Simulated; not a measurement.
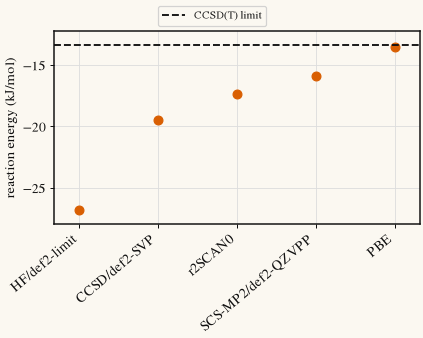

Electronic reaction energy of C₂H₈GaN (CC[NH][GaH2]) + C₂H₃F₃O (OCC(F)(F)F) → C₂H₄F₃GaO (FC(F)(F)C[O][GaH2]) + C₂H₇N (CCN) (SMILES in brackets) at several levels (functionals in def2-TZVPP unless a basis is named), isolated molecules at PBE0-D4 triple-zeta geometries, minima by their frequencies, no zero-point or thermal terms. The line is frozen-core CCSD(T) at the basis limit (MP2 extrapolated from triple and quadruple zeta, plus CCSD(T) less MP2 in a smaller set). The distance of CCSD/def2-SVP and SCS-MP2/def2-QZVPP to the limit includes basis error.

### What do zero-point energy and temperature add?

Zero-point change −0.3 kJ/mol; at 298.15 K and 1 bar the CCSD(T) limit plus thermal terms gives an enthalpy of reaction of −13.2 and a free energy of −13.3 kJ/mol (harmonic PBE0-D4 modes, ideal gas).

### Which level comes closest to the line (CCSD(T) limit), and which misses most?

Closest PBE (−13.5 kJ/mol), against −13.3 kJ/mol; farthest HF/def2-limit (−26.8 kJ/mol).

Caveats: no scalar relativity up to krypton; outer-core shells are correlated without core-valence functions, which makes the correlated values less sure; one conformer of each flexible molecule.
